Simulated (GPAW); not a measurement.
# Monolayer TiSeS: density minus free atoms

Monolayer TiSeS (TiS₂ with one face made of Se), with a = 3.470 Å in the plane. Plotted is the PBE density from GPAW (a 600 eV cutoff and 9 × 9 × 1 k-points) minus the superposed densities of free spherical atoms, in a plane that holds the shortest Ti–S distance. The geometry is the one relaxed with PBE. Red marks more electrons than in the free atoms, blue fewer; grey discs hide the 0.65 Å about each nucleus in or near the plane.

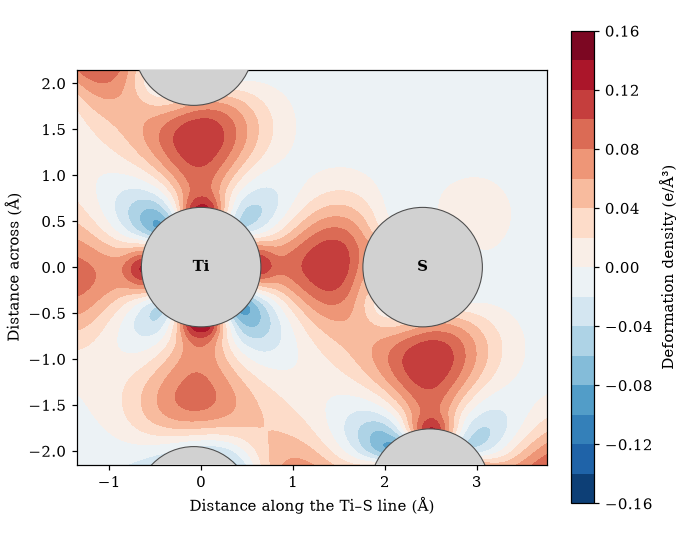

Ti and S are 2.41 Å apart. Halfway between them the deformation density is 0.116 e/Å³. Counted over the region closer to an atom than to any other, the charges are S −0.13 e, Se −0.06 e and Ti +0.19 e (positive where electrons were lost).

Values given without a source come from calculations.

Cost of the run (GPAW, SCF and density, PBE, TiSeS, 3 atoms, k-mesh 9×9×1, cutoff 600 eV): 16 s of wall time on 4 MPI ranks of Arm Neoverse N1, shared host.
